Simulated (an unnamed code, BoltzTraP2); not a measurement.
# Strain and the band edges of LiBiSe2 (invented, alpha-NaFeO2 type)

What does a small strain do to the gap and valleys of LiBiSe2 (invented, alpha-NaFeO2 type)? The cell was relaxed beforehand at this level; its volume lies 4.8 % under that of the starting entry.

Main program and level: unnamed code; DFT LDA, scalar-relativistic, plane waves, PAW.

### 1. Set-up

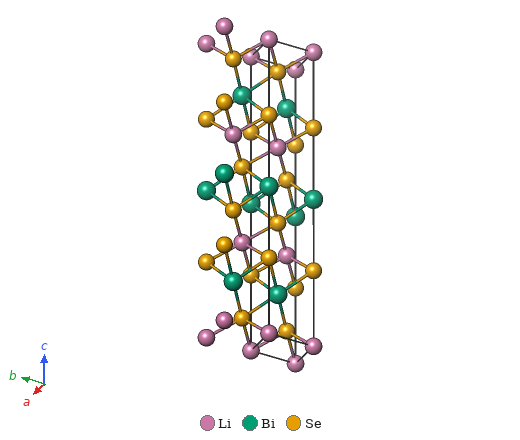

The cell as given, from a free direction (lithium pink, bismuth teal, selenium orange). 1×2×1 cells are drawn. This picture shows the conventional cell, with its axes. Bonds to atoms that aren't drawn are left out. Some periodic images of atoms are drawn too.

### 2. Tight relaxation

The runs that follow take small differences, which need a base closer to rest than an ordinary relaxation gives.

input.yaml

```yaml
crystal:
  lattice:
    - [2.0203456962, 1.1664471315, 6.4018392573]
    - [-2.0203456962, 1.1664471315, 6.4018392573]
    - [0.0, -2.3328942631, 6.4018392573]
  atoms:
    - { symbol: Li, position: [1.0, 0.0, 0.0] }
    - { symbol: Bi, position: [0.5, 0.5, 0.5] }
    - { symbol: Se, position: [0.2571222351, 0.2571222351, 0.2571222351] }
    - { symbol: Se, position: [0.7428777649, 0.7428777649, 0.7428777649] }
kpoints:
  mp_grid: { grid: [9, 9, 9] }
hamiltonian:
  xc: lda
scf:
  occupations: { method: fixed }
output:
  forces: true
  stress: true
  eigenvalues: true
relax:
  adjacent_minimum: "off"
  f_tol: 0.001
  max_steps: 60
  cell: { stress_tol: 0.01 }
```

Started as:

```console
$ dft run input.yaml --threads 2 --pin off --max-ram 5120MiB --backend cpu --events-out ev --progress --plain --runs-dir out
```

Numbers of over 12 decimals in the logs are rounded to 6 here.

The log of the run:

```text
[...]
cell:  # Å, volume = 90.5205 Å³
    - [2.020346, 1.166447, 6.401839]
    - [-2.020346, 1.166447, 6.401839]
    - [0.0, -2.332894, 6.401839]
  atoms:
    - { symbol: Li, position: [1.0, 0.0, 5.551115123125783e-17] }
    - { symbol: Bi, position: [0.500000, 0.500000, 0.5] }
    - { symbol: Se, position: [0.2571222351, 0.2571222351, 0.2571222351] }
    - { symbol: Se, position: [0.742878, 0.742878, 0.7428777649] }
[key lines of the parts left out:]
SCF converged after 5 iterations
Free energy (F): -23056.958730 eV
Fermi energy:    8.467183 eV
P = ⅓ Tr σ = 0.0013 GPa (0.013 kbar)
```

The job ended after 4.9 s (2 threads of AMD EPYC 9R45, shared host; peak memory 0.55 GiB).

Little changed from the start: no atom moved by 0.005 Å and no cell edge by 0.1 %.

This step gave:

```yaml
free_energy: -23056.9587 eV
pressure: 0.001291 GPa
energy_per_atom: -5764.2397 eV
volume_per_atom: 22.63 Å³
vbm_k: 0.4444, 0.4444, 0.4444
cbm_k: 0.4444, 0.4444, 0.4444
gap_on_the_ground_state_mesh: 0.8769 eV
direct_gap_on_the_ground_state_mesh: 0.8769 eV
```

### 3. Effective masses

The curvature is taken from levels at small steps around each extremum, in 13 directions and at two step lengths.

input.yaml, the sections that differ from step 2:

```yaml
scf:
  occupations: { method: gaussian, width: 0.01 }
  n_extra_bands: 10
output:
  eigenvalues: true
  eigenstates:
    kpoints:
      - [-0.5, -0.5, -0.5]
      - [-0.497427616, -0.502572384, -0.5]
      - [-0.498514833, -0.498514833, -0.502970333]
      - [-0.491848925, -0.491848925, -0.491848925]
      - [-0.497130878, -0.500768779, -0.502100343]
      - [-0.499231221, -0.502869122, -0.497899657]
      - [-0.492417369, -0.49605527, -0.49423632]
      - [-0.50394473, -0.507582631, -0.50576368]
      [... 257 more points cut here ...]
checkpoint:
  read: start.run
  write: ck
  compress: false
  write_wavefunctions: false
  write_every: 100000
# crystal, kpoints, hamiltonian: as in step 2
# relax: removed
```

The log of the run:

```text
[...]
Crystal: 4 atoms, lattice volume = 90.520 Å³
Basis set: ecut = 420 eV, 1761 PW (Γ), FFT grids on a1−a3, a2−a3, a3
Bands: 35, of which v1, the nominal top of the filled ones, is band 25 counted from 1 (24 counted from 0)
Symmetry: 12 space group operations
[...]
k-points: 85 of 729
[...]
--- Band table (eV; the first three rows and the last of 85) ---
  k-point 0: bands = [... 21 lower, 6.9863, 6.9883, 7.3049, 7.3049, 9.6906, 10.4277, 10.4277, 14.3299, ... 6 higher]
  k-point 1: bands = [... 21 lower, 6.7238, 7.2361, 7.2723, 7.8474, 10.0284, 10.5078, 10.7195, 14.6368, ... 6 higher]
  k-point 2: bands = [... 21 lower, 6.2360, 7.0197, 7.0502, 7.9332, 10.3448, 11.0535, 11.2891, 13.8763, ... 6 higher]
  k-point 84: bands = [... 21 lower, 6.4664, 6.9204, 7.5848, 8.2705, 10.0120, 10.7342, 10.8489, 13.5021, ... 6 higher]
[key lines of the parts left out:]
SCF converged after 6 iterations
Free energy (F): -23056.958730 eV
Fermi energy:    8.905653 eV
```

Run time: 6.6 s. Hardware: 2 threads; peak memory 0.69 GiB.

Numbers from this step:

```
gap                             : 0.8088 eV
least direct gap at the extrema : 0.8088 eV
```

Principal masses from central differences at 0.008 and 0.03 1/Å; none where several bands meet, where no mass tensor could be fitted or where the gap at the point is too small for a parabola. Band extrema:

| band | point | k1 | k2 | k3 | valleys in the zone | degeneracy | E - E_VBM (eV) | direct gap there (eV) | m1 (m_e) | m2 (m_e) | m3 (m_e) | DOS mass of one valley (m_e) | conductivity mass (m_e) | non-parabolicity (1/eV) |
| --- | --- | --- | --- | --- | --- | --- | --- | --- | --- | --- | --- | --- | --- | --- |
| conduction | T | -0.5 | -0.5 | -0.5 | 1 | 1 | 0.8088 | 0.8088 | 0.13 | 0.13 | 0.467 | 0.199 | 0.171 | - |
| conduction | F | 0 | -0.5 | -0.5 | 3 | 1 | 1.196 | 2.214 | 0.146 | 0.147 | 3.59 | 0.425 | 0.215 | - |
| conduction | (0.03,0.21,0.21) | 0.0262 | 0.2121 | 0.2121 | 6 | 1 | 1.238 | 1.844 | 0.171 | 0.3 | 0.93 | 0.363 | 0.293 | - |
| valence | T | -0.5 | -0.5 | -0.5 | 1 | 1 | 0 | 0.8088 | 0.243 | 1.35 | 1.35 | 0.761 | 0.536 | - |
| valence | Γ-S_0 0.53 | 0 | 0.1809 | -0.1809 | 6 | 1 | -0.259 | 2.259 | 0.182 | 0.482 | 1.27 | 0.481 | 0.359 | - |

The refined gap is 0.809 eV, 68 meV under the value on the ground-state mesh, which misses an extremum. Spin–orbit coupling is left out, and with these heavy atoms it can move the edges and change the masses.

### 4. Strained cell: uniform, +0.5 %

Uniform scaling of the cell gives the volume potentials and the stiffness against it.

The cell differs from the one that the last finished run ended in (a 6.814 → 6.848 Å, b 6.814 → 6.848 Å, c 6.814 → 6.848 Å).

input.yaml

```yaml
crystal:
  lattice:
    - [2.0304474247, 1.1722793672, 6.4338484536]
    - [-2.0304474247, 1.1722793672, 6.4338484536]
    - [0.0, -2.3445587344, 6.4338484536]
  atoms:
    - { symbol: Li, position: [1.0, 0.0, 0.0] }
    - { symbol: Bi, position: [0.5, 0.5, 0.5] }
    - { symbol: Se, position: [0.2571222351, 0.2571222351, 0.2571222351] }
    - { symbol: Se, position: [0.7428777649, 0.7428777649, 0.7428777649] }
kpoints:
  mp_grid: { grid: [6, 6, 6] }
hamiltonian:
  xc: lda
scf:
  occupations: { method: gaussian, width: 0.01 }
  n_extra_bands: 7
output:
  forces: true
  stress: true
  eigenvalues: true
  eigenstates:
    kpoints:
      - [0.5, 0.5, 0.5]
      - [0.0, 0.5, 0.5]
      - [0.5, 0.0, 0.5]
      - [0.5, 0.5, 0.0]
      - [-0.026183712, -0.21207955, -0.21207955]
      - [-0.21207955, -0.026183712, -0.21207955]
      - [-0.21207955, -0.21207955, -0.026183712]
      - [0.5, 0.5, 0.5]
  write_potential: true
  volumetric_format: npy
relax:
  adjacent_minimum: "off"
  f_tol: 0.002
  max_steps: 30
```

The log of the run:

```text
[...]
--- Relaxed structure (3 steps of the walk, 2 accepted, 0 SCFs on fresh bases) ---
  F+E_penalty+E_count = -23056.94901709 eV   max|allowed force component| = 1.516e-3 eV/Å
  atoms:
    - { symbol: Li, position: [1.0, 5.551115123125783e-17, 0.0] }
    - { symbol: Bi, position: [0.500000, 0.500000, 0.500000] }
    - { symbol: Se, position: [0.256590, 0.256590, 0.256590] }
    - { symbol: Se, position: [0.743410, 0.743410, 0.743410] }
[key lines of the parts left out:]
SCF converged after 6 iterations
Free energy (F): -23056.949017 eV
Fermi energy:    8.662916 eV
P = ⅓ Tr σ = -0.6913 GPa (-6.913 kbar)
```

It took 3.2 s on 2 threads; peak memory 0.48 GiB; 6 s of CPU time.

Relaxation path:

| step | energy less that of the first step (eV) | largest force component (eV/Å) |
| --- | --- | --- |
| 1 | 0.0000 | 0.0717 |
| 2 | 0.0024 | 0.1470 |
| 3 | -0.0008 | 0.0015 |

Relaxation step 2 was tried and not accepted.

Forces are held to the 12 operations that the run works with; a distortion that breaks them can't arise in this run.

The atoms that moved most (Å):

| atom | dx | dy | dz | length |
| --- | --- | --- | --- | --- |
| Se4 | 0.000 | 0.000 | 0.010 | 0.010 |
| Se3 | 0.000 | 0.000 | -0.010 | 0.010 |

The relaxed structure:

```cif
data_structure
_symmetry_space_group_name_H-M 'P 1'
_symmetry_Int_Tables_number 1
_cell_length_a 6.8477
_cell_length_b 6.8477
_cell_length_c 6.8477
_cell_angle_alpha 34.497
_cell_angle_beta 34.497
_cell_angle_gamma 34.497
_cell_volume 91.89
loop_
_atom_site_label
_atom_site_type_symbol
_atom_site_fract_x
_atom_site_fract_y
_atom_site_fract_z
_atom_site_occupancy
Li1 Li 0.00000 0.00000 0.00000 1
Bi2 Bi 0.50000 0.50000 0.50000 1
Se3 Se 0.25659 0.25659 0.25659 1
Se4 Se 0.74341 0.74341 0.74341 1
```

From the run's Fermi level; bands 1 to 25 are filled. Levels at the listed points:

| k1 | k2 | k3 | band 23 (eV) | band 24 (eV) | band 25 (eV) | band 26 (eV) | band 27 (eV) | band 28 (eV) |
| --- | --- | --- | --- | --- | --- | --- | --- | --- |
| 0.5 | 0.5 | 0.5 | -1.343 | -1.343 | -0.4109 | 0.4109 | 1.769 | 1.769 |
| 0 | 0.5 | 0.5 | -2.806 | -1.427 | -1.365 | 0.8512 | 1.9 | 2.34 |
| 0.5 | 0 | 0.5 | -2.806 | -1.427 | -1.365 | 0.8512 | 1.9 | 2.34 |
| 0.5 | 0.5 | 0 | -2.806 | -1.427 | -1.365 | 0.8512 | 1.9 | 2.34 |
| -0.0262 | -0.2121 | -0.2121 | -1.484 | -1.463 | -0.9745 | 0.8545 | 2.213 | 2.359 |
| -0.2121 | -0.0262 | -0.2121 | -1.484 | -1.463 | -0.9745 | 0.8545 | 2.213 | 2.359 |
| -0.2121 | -0.2121 | -0.0262 | -1.484 | -1.463 | -0.9745 | 0.8545 | 2.213 | 2.359 |
| 0.5 | 0.5 | 0.5 | -1.343 | -1.343 | -0.4109 | 0.4109 | 1.769 | 1.769 |

The pressure is -0.69 GPa.

### 5. Strained cell: uniform, -0.5 %

The same strain reversed: the difference of the two runs gives the linear term.

The cell differs from the one that the last finished run ended in (a 6.848 → 6.780 Å, b 6.848 → 6.780 Å, c 6.848 → 6.780 Å).

input.yaml, as its differences from that of step 4:

```diff
@@ -2,5 +2,5 @@
   lattice:
-    - [2.0304474247, 1.1722793672, 6.4338484536]
-    - [-2.0304474247, 1.1722793672, 6.4338484536]
-    - [0.0, -2.3445587344, 6.4338484536]
+    - [2.0102439677, 1.1606148959, 6.369830061]
+    - [-2.0102439677, 1.1606148959, 6.369830061]
+    - [0.0, -2.3212297918, 6.369830061]
   atoms:
```

The log of the run:

```text
[...]
Crystal: 4 atoms, lattice volume = 89.169 Å³
Basis set: ecut = 420 eV, 1761 PW (Γ), FFT grids on a1−a2, a2, −a2+a3
Bands: 32, of which v1, the nominal top of the filled ones, is band 25 counted from 1 (24 counted from 0)
Symmetry: 12 space group operations
[...]
k-points: 32 of 216
[...]
--- Relaxed structure (4 steps of the walk, 3 accepted, 0 SCFs on fresh bases) ---
  F+E_penalty+E_count = -23056.94931137 eV   max|allowed force component| = 4.611e-5 eV/Å
  atoms:
    - { symbol: Li, position: [1.000000, -1.1102230246251565e-16, 0.0] }
    - { symbol: Bi, position: [0.500000, 0.500000, 0.500000] }
    - { symbol: Se, position: [0.257866, 0.257866, 0.257866] }
    - { symbol: Se, position: [0.742134, 0.742134, 0.742134] }
[key lines of the parts left out:]
SCF converged after 6 iterations
Free energy (F): -23056.949311 eV
Fermi energy:    9.183093 eV
P = ⅓ Tr σ = 0.6917 GPa (6.917 kbar)
```

The job ended after 4 s (2 threads; peak memory 0.47 GiB; 7.5 s of CPU time).

Step by step:

| step | energy less that of the first step (eV) | largest force component (eV/Å) |
| --- | --- | --- |
| 1 | 0.0000 | 0.1044 |
| 2 | 0.0056 | 0.2253 |
| 3 | -0.0015 | 0.0037 |
| 4 | -0.0015 | 0.0000 |

Relaxation step 2 was tried and not accepted.

The run keeps the 12 symmetry operations that it works with, so distortions that break them were not tested.

The atoms that moved most (Å):

| atom | dx | dy | dz | length |
| --- | --- | --- | --- | --- |
| Se4 | 0.000 | 0.000 | -0.014 | 0.014 |
| Se3 | 0.000 | 0.000 | 0.014 | 0.014 |

Final coordinates:

```
Li Bi Se
1.0
     2.01024    1.16061    6.36983
    -2.01024    1.16061    6.36983
     0.00000   -2.32123    6.36983
Li Bi Se
1 1 2
Direct
  0.00000 0.00000 0.00000
  0.50000 0.50000 0.50000
  0.25787 0.25787 0.25787
  0.74213 0.74213 0.74213
```

From the run's Fermi level; bands 1 to 25 are filled. Levels at the listed points:

| k1 | k2 | k3 | band 23 (eV) | band 24 (eV) | band 25 (eV) | band 26 (eV) | band 27 (eV) | band 28 (eV) |
| --- | --- | --- | --- | --- | --- | --- | --- | --- |
| 0.5 | 0.5 | 0.5 | -1.444 | -1.444 | -0.3938 | 0.3938 | 1.709 | 1.709 |
| 0 | 0.5 | 0.5 | -3.006 | -1.535 | -1.484 | 0.7136 | 1.749 | 2.228 |
| 0.5 | 0 | 0.5 | -3.006 | -1.535 | -1.484 | 0.7136 | 1.749 | 2.228 |
| 0.5 | 0.5 | 0 | -3.006 | -1.535 | -1.484 | 0.7136 | 1.749 | 2.228 |
| -0.0262 | -0.2121 | -0.2121 | -1.607 | -1.59 | -1.05 | 0.8017 | 2.147 | 2.327 |
| -0.2121 | -0.0262 | -0.2121 | -1.607 | -1.59 | -1.05 | 0.8017 | 2.147 | 2.327 |
| -0.2121 | -0.2121 | -0.0262 | -1.607 | -1.59 | -1.05 | 0.8017 | 2.147 | 2.327 |
| 0.5 | 0.5 | 0.5 | -1.444 | -1.444 | -0.3938 | 0.3938 | 1.709 | 1.709 |

The pressure is 0.69 GPa.

First to last step the energy falls by 0.001 eV; the largest move, 0.014 Å, is that of Se4 and 1 other atom alike.

### 6. Strained cell: along x, +0.5 %

A stretch along x gives the potentials and stresses for that axis.

The cell differs from the one that the last finished run ended in (a 6.780 → 6.817 Å, b 6.780 → 6.817 Å, c 6.780 → 6.814 Å).

input.yaml, as its differences from that of step 5:

```diff
@@ -2,5 +2,5 @@
   lattice:
-    - [2.0102439677, 1.1606148959, 6.369830061]
-    - [-2.0102439677, 1.1606148959, 6.369830061]
-    - [0.0, -2.3212297918, 6.369830061]
+    - [2.0304474247, 1.1664471315, 6.4018392573]
+    - [-2.0304474247, 1.1664471315, 6.4018392573]
+    - [0.0, -2.3328942631, 6.4018392573]
   atoms:
```

The log of the run:

```text
[...]
Crystal: 4 atoms, lattice volume = 90.973 Å³
Basis set: ecut = 420 eV, 1769 PW (Γ), FFT grids on a1−a2, a2, −a2+a3
Bands: 32, of which v1, the nominal top of the filled ones, is band 25 counted from 1 (24 counted from 0)
Symmetry: 4 space group operations
[...]
k-points: 68 of 216
[...]
--- Relaxed structure (3 steps of the walk, 2 accepted, 0 SCFs on fresh bases) ---
  F+E_penalty+E_count = -23056.95148453 eV   max|allowed force component| = 4.353e-4 eV/Å
  atoms:
    - { symbol: Li, position: [1.000000, 0.0, -5.551115123125783e-17] }
    - { symbol: Bi, position: [0.500000, 0.500000, 0.500000] }
    - { symbol: Se, position: [0.256531, 0.256531, 0.258105] }
    - { symbol: Se, position: [0.743469, 0.743469, 0.741895] }
[key lines of the parts left out:]
SCF converged after 6 iterations
Free energy (F): -23056.951485 eV
Fermi energy:    8.828162 eV
P = ⅓ Tr σ = -0.2650 GPa (-2.650 kbar)
```

The job ended after 5.9 s (2 threads; peak memory 0.54 GiB).

Hardly anything moved in the relaxation; the energy changed by under 0.2 meV an atom.

From the run's Fermi level; bands 1 to 25 are filled. Levels at the listed points:

| k1 | k2 | k3 | band 23 (eV) | band 24 (eV) | band 25 (eV) | band 26 (eV) | band 27 (eV) | band 28 (eV) |
| --- | --- | --- | --- | --- | --- | --- | --- | --- |
| 0.5 | 0.5 | 0.5 | -1.384 | -1.37 | -0.4001 | 0.4001 | 1.739 | 1.758 |
| 0 | 0.5 | 0.5 | -2.862 | -1.448 | -1.387 | 0.8267 | 1.867 | 2.325 |
| 0.5 | 0 | 0.5 | -2.862 | -1.448 | -1.387 | 0.8267 | 1.867 | 2.325 |
| 0.5 | 0.5 | 0 | -2.876 | -1.475 | -1.397 | 0.7905 | 1.83 | 2.309 |
| -0.0262 | -0.2121 | -0.2121 | -1.521 | -1.483 | -0.9931 | 0.8464 | 2.194 | 2.341 |
| -0.2121 | -0.0262 | -0.2121 | -1.521 | -1.483 | -0.9931 | 0.8464 | 2.194 | 2.341 |
| -0.2121 | -0.2121 | -0.0262 | -1.535 | -1.502 | -1.002 | 0.8212 | 2.183 | 2.363 |
| 0.5 | 0.5 | 0.5 | -1.384 | -1.37 | -0.4001 | 0.4001 | 1.739 | 1.758 |

### 7. Strained cell: along x, -0.5 %

The same strain reversed: the difference of the two runs gives the linear term.

The cell differs from the one that the last finished run ended in (γ 34.7 → 34.3°; other edges change by under 0.2 %).

input.yaml, as its differences from that of step 6:

```diff
@@ -2,4 +2,4 @@
   lattice:
-    - [2.0304474247, 1.1664471315, 6.4018392573]
-    - [-2.0304474247, 1.1664471315, 6.4018392573]
+    - [2.0102439677, 1.1664471315, 6.4018392573]
+    - [-2.0102439677, 1.1664471315, 6.4018392573]
     - [0.0, -2.3328942631, 6.4018392573]
```

The log of the run:

```text
[...]
Crystal: 4 atoms, lattice volume = 90.068 Å³
Basis set: ecut = 420 eV, 1761 PW (Γ), FFT grids on a1−a2, a2, −a2+a3
Bands: 32, of which v1, the nominal top of the filled ones, is band 25 counted from 1 (24 counted from 0)
Symmetry: 4 space group operations
[...]
k-points: 68 of 216
[...]
--- Relaxed structure (3 steps of the walk, 2 accepted, 0 SCFs on fresh bases) ---
  F+E_penalty+E_count = -23056.95143018 eV   max|allowed force component| = 8.424e-4 eV/Å
  atoms:
    - { symbol: Li, position: [1.0, 0.0, -5.551115123125783e-17] }
    - { symbol: Bi, position: [0.500000, 0.500000, 0.500000] }
    - { symbol: Se, position: [0.257908, 0.257908, 0.256402] }
    - { symbol: Se, position: [0.742092, 0.742092, 0.743598] }
[key lines of the parts left out:]
SCF converged after 6 iterations
Free energy (F): -23056.951430 eV
Fermi energy:    9.012203 eV
P = ⅓ Tr σ = 0.2195 GPa (2.195 kbar)
```

Wall time 5.9 s (2 threads); peak memory 0.53 GiB; 11 s of CPU time.

Step by step:

| step | energy less that of the first step (eV) | largest force component (eV/Å) |
| --- | --- | --- |
| 1 | 0.0000 | 0.0384 |
| 2 | 0.0008 | 0.0812 |
| 3 | -0.0003 | 0.0008 |

Relaxation step 2 was tried and not accepted.

Forces are held to the 4 operations that the run works with; a distortion that breaks them can't arise in this run.

The relaxed structure:

```xyz
4
Lattice="2.0102 1.1664 6.4018 -2.0102 1.1664 6.4018 0.0000 -2.3329 6.4018" Properties=species:S:1:pos:R:3 pbc="T T T"
Li    2.0102    1.1664    6.4018
Bi    0.0000    0.0000    9.6028
Se    0.0000    0.0035    4.9436
Se    0.0000   -0.0035   14.2619
```

From the run's Fermi level; bands 1 to 25 are filled. Levels at the listed points:

| k1 | k2 | k3 | band 23 (eV) | band 24 (eV) | band 25 (eV) | band 26 (eV) | band 27 (eV) | band 28 (eV) |
| --- | --- | --- | --- | --- | --- | --- | --- | --- |
| 0.5 | 0.5 | 0.5 | -1.415 | -1.401 | -0.4049 | 0.4049 | 1.721 | 1.741 |
| 0 | 0.5 | 0.5 | -2.948 | -1.512 | -1.46 | 0.7403 | 1.784 | 2.244 |
| 0.5 | 0 | 0.5 | -2.948 | -1.512 | -1.46 | 0.7403 | 1.784 | 2.244 |
| 0.5 | 0.5 | 0 | -2.934 | -1.484 | -1.451 | 0.7759 | 1.822 | 2.261 |
| -0.0262 | -0.2121 | -0.2121 | -1.579 | -1.557 | -1.031 | 0.8111 | 2.163 | 2.351 |
| -0.2121 | -0.0262 | -0.2121 | -1.579 | -1.557 | -1.031 | 0.8111 | 2.163 | 2.351 |
| -0.2121 | -0.2121 | -0.0262 | -1.552 | -1.549 | -1.022 | 0.8366 | 2.179 | 2.324 |
| 0.5 | 0.5 | 0.5 | -1.415 | -1.401 | -0.4049 | 0.4049 | 1.721 | 1.741 |

(Continued in part 2 of 2.)

[Launcher and loader lines and one remark on files are left out of these logs.]

[Logs are printed without paths, hosts, clocks, repeated set-up lines and the standing remarks that a program may print on its own settings, such as how far it seeks lower states.]

[Hosts, paths, dates, database ids (printed as entryN), source tags and the programs' standing remarks are cut or masked in the printed files.]
